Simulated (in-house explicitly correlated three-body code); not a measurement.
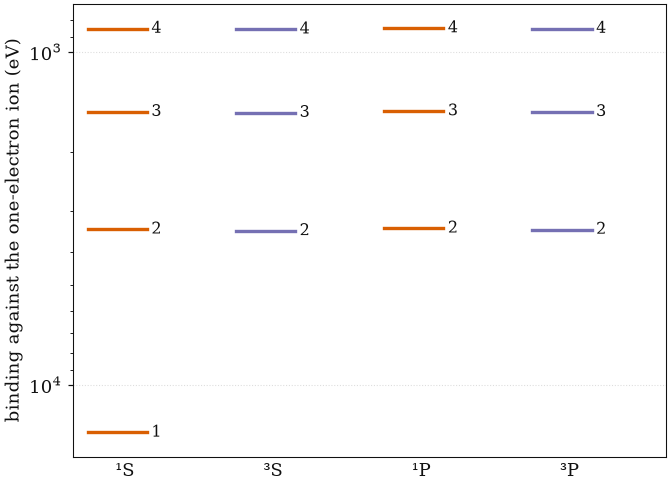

Two electrons around a point charge Z = 32.587. Computed variationally in 260 exponentially correlated functions with an in-house code, non-relativistic, converged to about 10⁻⁸ of the energy. The plot shows the bound S and P states that converged, by term and principal number n, on a logarithmic scale of binding.

> Describe the level scheme.

The ground state is bound by 13.90 keV. The n = 2 states drawn run, from the deepest, 2 ³S (3447 eV), 2 ³P (3414 eV), 2 ¹S (3410 eV), 2 ¹P (3386 eV). Exchange puts 2 ³S below 2 ¹S by 37.1 eV and 2 ³P below 2 ¹P by 28.0 eV. Quantum defects n − (Z − 1)/√(2 E(binding)): 2 ³S 0.015, 2 ³P 0.006, 2 ¹S 0.005, 2 ¹P −0.002.

The calculation behind this needed 70 s on one thread of Arm Neoverse N1. The host was shared with other jobs.
